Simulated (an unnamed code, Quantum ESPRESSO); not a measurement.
## BaLiCl3 (Pm-3m): what goes wrong in a phonon run

Aim: a sound run on BaLiCl3 (Pm-3m), then inputs with one fault each.

Method: DFT PBEsol, scalar-relativistic, plane waves, GBRV ultrasoft pseudopotentials, in Quantum ESPRESSO 7.5.

The structure was built from a prototype and need not be the compound's stable phase.

## 1. Set-up

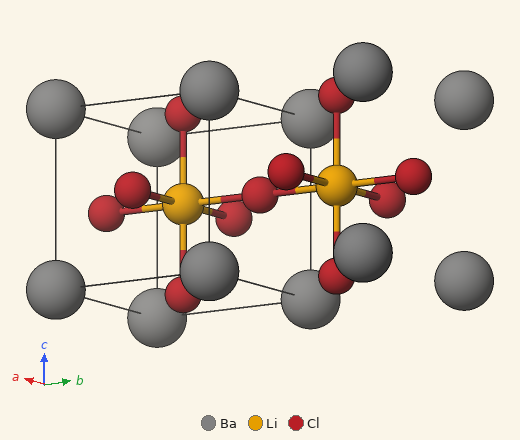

The starting structure, seen from a free direction (barium grey, lithium orange, chlorine red). 1×2×1 cells are drawn. Some periodic images of atoms are drawn too.

## 2. Self-consistent run for the response

Perturbation theory inherits every error of the wavefunctions, so the threshold is set near the limit of the arithmetic. With a gap, occupations are fixed, which also allows the response to an electric field.

scf.in

```
&CONTROL
  calculation = 'scf'
  prefix      = 'x'
  outdir      = './tmp'
  pseudo_dir  = './pseudo'
  tprnfor     = .true.
  tstress     = .true.
/
&SYSTEM
  ibrav       = 0
  nat         = 5
  ntyp        = 3
  ecutwfc     = 45.0
  ecutrho     = 270.0
  occupations = 'fixed'
  nbnd        = 19
/
&ELECTRONS
  conv_thr         = 1.0d-12
  mixing_beta      = 0.7
  electron_maxstep = 100
/
ATOMIC_SPECIES
 Ba    137.3270  Ba.upf
 Li      6.9400  Li.upf
 Cl     35.4500  Cl.upf
CELL_PARAMETERS angstrom
     4.792114669    0.000000000    0.000000000
     0.000000000    4.792114669    0.000000000
     0.000000000    0.000000000    4.792114669
ATOMIC_POSITIONS crystal
 Ba     0.000000000   0.000000000   0.000000000
 Li     0.500000000   0.500000000   0.500000000
 Cl     0.000000000   0.500000000   0.500000000
 Cl     0.500000000   0.500000000   0.000000000
 Cl     0.500000000   0.000000000   0.500000000
K_POINTS automatic
 6 6 6 0 0 0
```

Started as:

```console
> OMP_NUM_THREADS=1 mpirun -n 4 pw.x -nk 4 -in scf.in > scf.out
```

The program printed:

```text
[banners, grids, parts of the stress and lines that vanish by symmetry left out]
Program PWSCF v.7.5
     Message from routine setup:
     using ibrav=0 with symmetry is DISCOURAGED, use correct ibrav instead
[...]
kinetic-energy cutoff     =      45.0000  Ry
     charge density cutoff     =     270.0000  Ry
     scf convergence threshold =      1.0E-12
[...]
Exchange-correlation= SLA  PW   PSX  PSC
                           (   1   4  10   8   0   0   0)
[...]
48 Sym. Ops., with inversion, found
[...]
number of k points=    20
[...]
End of self-consistent calculation
[...]
highest occupied, lowest unoccupied level (ev):     4.7144    8.8599
!    total energy              =    -184.97109211 Ry
[...]
convergence has been achieved in  11 iterations
[...]
atom    1 type  1   force =     0.00000000    0.00000000    0.00000000
     atom    2 type  2   force =     0.00000000    0.00000000    0.00000000
     atom    3 type  3   force =     0.00000000    0.00000000    0.00000000
     atom    4 type  3   force =     0.00000000    0.00000000    0.00000000
     atom    5 type  3   force =     0.00000000    0.00000000    0.00000000
     Total force =     0.000000     Total SCF correction =     0.000000
[...]
total   stress  (Ry/bohr**3)                   (kbar)     P=        1.17
[...]
XML data file, charge density, pseudopotentials, collected wavefunctions

   JOB DONE.
```

Run time: 16 s. Hardware: 4 MPI ranks of Arm Neoverse V1, shared host.

Numbers from this step:

```
volume per atom   : 22.01 Å³
pressure          : 0.1170 GPa
gap on the k-mesh : 4.145 eV
```

The cell stands at 0.12 GPa, close enough for phonons.

## 3. Zone-centre response

At q = 0 one unit cell holds all displacements; symmetry groups them into irreducible representations that are solved one by one. The response to a field gives ε∞ and the Born charges, which polar modes need.

ph.in

```
phonons
&INPUTPH
  prefix = 'x'
  outdir = './tmp'
  fildyn = 'g.dyn'
  tr2_ph = 1.0d-18
  epsil  = .true.
/
0.000000000 0.000000000 0.000000000
```

Started as:

```console
> OMP_NUM_THREADS=1 mpirun -n 4 ph.x -nk 4 -in ph.in > ph.out
```

The program printed:

```text
[banners, grids, parts of the stress and lines that vanish by symmetry left out]
[banner, memory and clock lines left out]
Program PHONON v.7.5

     ./tmp/x.save/

     IMPORTANT: XC functional enforced from input :
     Exchange-correlation= PBESOL
                           (   1   4  10   8   0   0   0)
     Any further DFT definition will be discarded
     Please, verify this is what you really want

     G-vector sticks info

     negative rho (up, down):  1.347E-01 0.000E+00
     Reading collected, re-writing distributed wavefunctions in ./tmp/

     Number and degeneracy of irreps per q-point
       N         xq(1)         xq(2)         xq(3)   N irreps
       1   0.000000000   0.000000000   0.000000000       5
        3   3   3   3   3

     Calculation of q =    0.0000000   0.0000000   0.0000000

     phonons

     bravais-lattice index     =            0
     lattice parameter (alat)  =       9.0558  a.u.
     unit-cell volume          =     742.6398 (a.u.)^3
     number of atoms/cell      =            5
     number of atomic types    =            3
     kinetic-energy cut-off    =      45.0000  Ry
     charge density cut-off    =     270.0000  Ry
     convergence threshold     =      1.0E-18
     beta                      =       0.7000
     number of iterations used =            4
     Exchange-correlation= PBESOL
                           (   1   4  10   8   0   0   0)

     celldm(1)=    9.05578  celldm(2)=    0.00000  celldm(3)=    0.00000
     celldm(4)=    0.00000  celldm(5)=    0.00000  celldm(6)=    0.00000

     crystal axes: (cart. coord. in units of alat)
               a(1) = (  1.0000  0.0000  0.0000 )
               a(2) = (  0.0000  1.0000  0.0000 )
               a(3) = (  0.0000  0.0000  1.0000 )

     reciprocal axes: (cart. coord. in units 2 pi/alat)
               b(1) = (  1.0000  0.0000  0.0000 )
               b(2) = (  0.0000  1.0000  0.0000 )
               b(3) = (  0.0000  0.0000  1.0000 )

     Atoms inside the unit cell:

     Cartesian axes

     site n.  atom      mass           positions (alat units)
        1  Ba    137.3270   tau(    1) = (    0.00000    0.00000    0.00000  )
        2  Li      6.9400   tau(    2) = (    0.50000    0.50000    0.50000  )
        3  Cl     35.4500   tau(    3) = (    0.00000    0.50000    0.50000  )
        4  Cl     35.4500   tau(    4) = (    0.50000    0.50000    0.00000  )
        5  Cl     35.4500   tau(    5) = (    0.50000    0.00000    0.50000  )

     Computing dynamical matrix for
                    q = (   0.0000000   0.0000000   0.0000000 )

     49 Sym.Ops. (with q -> -q+G )

     G cutoff =  560.8622  (  55515 G-vectors)     FFT grid: ( 48, 48, 48)
     G cutoff =  373.9081  (  30215 G-vectors)  smooth grid: ( 40, 40, 40)
     number of k points=    20
                       cart. coord. in units 2pi/alat
        k(    1) = (   0.0000000   0.0000000   0.0000000), wk =   0.0092593
        k(    2) = (   0.0000000   0.0000000   0.1666667), wk =   0.0555556
        k(    3) = (   0.0000000   0.0000000   0.3333333), wk =   0.0555556
        [... further k-points left out ...]

     PseudoPot. # 1 for Ba read from file:
     ./pseudo/Ba.upf
     Pseudo is Ultrasoft + core correction, Zval = 10.0

     PseudoPot. # 2 for Li read from file:
     ./pseudo/Li.upf
     Pseudo is Ultrasoft, Zval =  3.0

     PseudoPot. # 3 for Cl read from file:
     ./pseudo/Cl.upf
     Pseudo is Ultrasoft + core correction, Zval =  7.0

     Mode symmetry, O_h (m-3m)  point group:

     Electric field:
     Dielectric constant
     Born effective charges as d Force / d E

     Atomic displacements:
     There are    5 irreducible representations

     Representation     1      3 modes -  To be done

     Representation     2      3 modes -  To be done

     Representation     3      3 modes -  To be done

     Representation     4      3 modes -  To be done

     Representation     5      3 modes -  To be done

     Alpha used in Ewald sum =   2.5000

     negative rho (up, down):  1.347E-01 0.000E+00

     Electric Fields Calculation

      thresh= 1.000E-02 alpha_mix =  0.700 |ddv_scf|^2 =  8.814E-08

      [... iterations left out ...]
      thresh= 1.123E-10 alpha_mix =  0.700 |ddv_scf|^2 =  8.684E-20

     End of electric fields calculation

          Dielectric constant in cartesian axis

          (       3.559283415       0.000000000       0.000000000 )
          (       0.000000000       3.559283415       0.000000000 )
          (       0.000000000       0.000000000       3.559283415 )

          Effective charges (d Force / dE) in cartesian axis without acoustic sum rule applied (asr)

           atom    1  Ba    Mean Z*:        2.91709
      Ex  (        2.91709        0.00000        0.00000 )
      Ey  (        0.00000        2.91709        0.00000 )
      Ez  (        0.00000        0.00000        2.91709 )
           atom    2  Li    Mean Z*:        1.11151
      Ex  (        1.11151        0.00000        0.00000 )
      Ey  (        0.00000        1.11151        0.00000 )
      Ez  (        0.00000        0.00000        1.11151 )
           atom    3  Cl    Mean Z*:       -1.34558
      Ex  (       -1.23068        0.00000        0.00000 )
      Ey  (        0.00000       -1.40303        0.00000 )
      Ez  (        0.00000        0.00000       -1.40303 )
           atom    4  Cl    Mean Z*:       -1.34558
      Ex  (       -1.40303        0.00000        0.00000 )
      Ey  (        0.00000       -1.40303        0.00000 )
      Ez  (        0.00000        0.00000       -1.23068 )
           atom    5  Cl    Mean Z*:       -1.34558
      Ex  (       -1.40303        0.00000        0.00000 )
      Ey  (        0.00000       -1.23068        0.00000 )
      Ez  (        0.00000        0.00000       -1.40303 )

          Effective charges Sum: Mean:       -0.00813
             -0.00813        0.00000        0.00000
              0.00000       -0.00813        0.00000
              0.00000        0.00000       -0.00813

          Effective charges (d Force / dE) in cartesian axis with asr applied:
           atom    1  Ba    Mean Z*:        2.91872
      E*x (        2.91872        0.00000        0.00000 )
      E*y (        0.00000        2.91872        0.00000 )
      E*z (        0.00000        0.00000        2.91872 )
           atom    2  Li    Mean Z*:        1.11313
      E*x (        1.11313        0.00000        0.00000 )
      E*y (        0.00000        1.11313        0.00000 )
      E*z (        0.00000        0.00000        1.11313 )
           atom    3  Cl    Mean Z*:       -1.34395
      E*x (       -1.22905        0.00000        0.00000 )
      E*y (        0.00000       -1.40140        0.00000 )
      E*z (        0.00000        0.00000       -1.40140 )
           atom    4  Cl    Mean Z*:       -1.34395
      E*x (       -1.40140        0.00000        0.00000 )
      E*y (        0.00000       -1.40140        0.00000 )
      E*z (        0.00000        0.00000       -1.22905 )
           atom    5  Cl    Mean Z*:       -1.34395
      E*x (       -1.40140        0.00000        0.00000 )
      E*y (        0.00000       -1.22905        0.00000 )
      E*z (        0.00000        0.00000       -1.40140 )

     Representation #   1 modes #   1   2   3

     Self-consistent Calculation

      thresh= 1.000E-02 alpha_mix =  0.700 |ddv_scf|^2 =  2.853E-07

      [... iterations left out ...]
      thresh= 3.970E-10 alpha_mix =  0.700 |ddv_scf|^2 =  2.555E-19

     End of self-consistent calculation

     Convergence has been achieved

     Representation #   2 modes #   4   5   6

     Self-consistent Calculation

      thresh= 1.000E-02 alpha_mix =  0.700 |ddv_scf|^2 =  4.965E-08

      [... iterations left out ...]
      thresh= 1.439E-10 alpha_mix =  0.700 |ddv_scf|^2 =  1.513E-19

     End of self-consistent calculation

     Convergence has been achieved

     Representation #   3 modes #   7   8   9

     Self-consistent Calculation

      thresh= 1.000E-02 alpha_mix =  0.700 |ddv_scf|^2 =  2.069E-07

      [... iterations left out ...]
      thresh= 5.377E-10 alpha_mix =  0.700 |ddv_scf|^2 =  5.491E-19

     End of self-consistent calculation

     Convergence has been achieved

     Representation #   4 modes #  10  11  12

     Self-consistent Calculation

      thresh= 1.000E-02 alpha_mix =  0.700 |ddv_scf|^2 =  3.042E-07

      [... iterations left out ...]
      thresh= 1.622E-10 alpha_mix =  0.700 |ddv_scf|^2 =  2.614E-20

     End of self-consistent calculation

     Convergence has been achieved

     Representation #   5 modes #  13  14  15

     Self-consistent Calculation

      thresh= 1.000E-02 alpha_mix =  0.700 |ddv_scf|^2 =  9.248E-08

      [... iterations left out ...]
      thresh= 5.477E-10 alpha_mix =  0.700 |ddv_scf|^2 =  2.058E-19

     End of self-consistent calculation

     Convergence has been achieved

     Number of q in the star =    1
     List of q in the star:
          1   0.000000000   0.000000000   0.000000000

          Dielectric constant in cartesian axis

          (       3.559283415       0.000000000       0.000000000 )
          (       0.000000000       3.559283415       0.000000000 )
          (       0.000000000       0.000000000       3.559283415 )

          Effective charges (d Force / dE) in cartesian axis without acoustic sum rule applied (asr)

           atom    1  Ba    Mean Z*:        2.91709
      Ex  (        2.91709        0.00000        0.00000 )
      Ey  (        0.00000        2.91709        0.00000 )
      Ez  (        0.00000        0.00000        2.91709 )
           atom    2  Li    Mean Z*:        1.11151
      Ex  (        1.11151        0.00000        0.00000 )
      Ey  (        0.00000        1.11151        0.00000 )
      Ez  (        0.00000        0.00000        1.11151 )
           atom    3  Cl    Mean Z*:       -1.34558
      Ex  (       -1.23068        0.00000        0.00000 )
      Ey  (        0.00000       -1.40303        0.00000 )
      Ez  (        0.00000        0.00000       -1.40303 )
           atom    4  Cl    Mean Z*:       -1.34558
      Ex  (       -1.40303        0.00000        0.00000 )
      Ey  (        0.00000       -1.40303        0.00000 )
      Ez  (        0.00000        0.00000       -1.23068 )
           atom    5  Cl    Mean Z*:       -1.34558
      Ex  (       -1.40303        0.00000        0.00000 )
      Ey  (        0.00000       -1.23068        0.00000 )
      Ez  (        0.00000        0.00000       -1.40303 )

          Effective charges Sum: Mean:       -0.00813
             -0.00813        0.00000        0.00000
              0.00000       -0.00813        0.00000
              0.00000        0.00000       -0.00813

          Effective charges (d Force / dE) in cartesian axis with asr applied:
           atom    1  Ba    Mean Z*:        2.91872
      E*x (        2.91872        0.00000        0.00000 )
      E*y (        0.00000        2.91872        0.00000 )
      E*z (        0.00000        0.00000        2.91872 )
           atom    2  Li    Mean Z*:        1.11313
      E*x (        1.11313        0.00000        0.00000 )
      E*y (        0.00000        1.11313        0.00000 )
      E*z (        0.00000        0.00000        1.11313 )
           atom    3  Cl    Mean Z*:       -1.34395
      E*x (       -1.22905        0.00000        0.00000 )
      E*y (        0.00000       -1.40140        0.00000 )
      E*z (        0.00000        0.00000       -1.40140 )
           atom    4  Cl    Mean Z*:       -1.34395
      E*x (       -1.40140        0.00000        0.00000 )
      E*y (        0.00000       -1.40140        0.00000 )
      E*z (        0.00000        0.00000       -1.22905 )
           atom    5  Cl    Mean Z*:       -1.34395
      E*x (       -1.40140        0.00000        0.00000 )
      E*y (        0.00000       -1.22905        0.00000 )
      E*z (        0.00000        0.00000       -1.40140 )

     Diagonalizing the dynamical matrix

     q = (    0.000000000   0.000000000   0.000000000 )

 **************************************************************************
     freq (    1) =      -0.577681 [THz] =     -19.269371 [cm-1]
     freq (    2) =      -0.577681 [THz] =     -19.269371 [cm-1]
     freq (    3) =      -0.577681 [THz] =     -19.269371 [cm-1]
     freq (    4) =       1.200441 [THz] =      40.042409 [cm-1]
     freq (    5) =       1.200441 [THz] =      40.042409 [cm-1]
     freq (    6) =       1.200441 [THz] =      40.042409 [cm-1]
     freq (    7) =       2.722468 [THz] =      90.811769 [cm-1]
     freq (    8) =       2.722468 [THz] =      90.811769 [cm-1]
     freq (    9) =       2.722468 [THz] =      90.811769 [cm-1]
     freq (   10) =       5.406577 [THz] =     180.344008 [cm-1]
     freq (   11) =       5.406577 [THz] =     180.344008 [cm-1]
     freq (   12) =       5.406577 [THz] =     180.344008 [cm-1]
     freq (   13) =      10.033326 [THz] =     334.675719 [cm-1]
     freq (   14) =      10.033326 [THz] =     334.675719 [cm-1]
     freq (   15) =      10.033326 [THz] =     334.675719 [cm-1]
 **************************************************************************

     Mode symmetry, O_h (m-3m)  point group:

     freq (   1-   3) =        -19.3  [cm-1]   --> T_1u G_15  G_4- I
     freq (   4-   6) =         40.0  [cm-1]   --> T_1u G_15  G_4- I
     freq (   7-   9) =         90.8  [cm-1]   --> T_2u G_25  G_5-
     freq (  10-  12) =        180.3  [cm-1]   --> T_1u G_15  G_4- I
     freq (  13-  15) =        334.7  [cm-1]   --> T_1u G_15  G_4- I
```

Wall time 10 min (4 MPI ranks).

Numbers from this step:

```
miss of the charge sum rule                                       : 0.008140 e
largest acoustic frequency at the zone centre before the sum rule : -19.27 cm⁻¹
highest optical zone-centre mode (no LO-TO term)                  : 334.7 cm⁻¹
lowest optical zone-centre mode                                   : 40.04 cm⁻¹
mean high-frequency dielectric constant                           : 3.559
largest Born charge in size (third of the trace)                  : 2.917 e
```

(Continued in part 2 of 2.)

[Host names and launcher messages were left out of these logs when they were recorded.]

[Logs are printed without paths, hosts, clocks, repeated set-up lines and the standing remarks that a program may print on its own settings, such as how far it seeks lower states.]

[Hosts, paths, dates, database ids (printed as entryN), source tags and the programs' standing remarks are cut or masked in the printed files.]
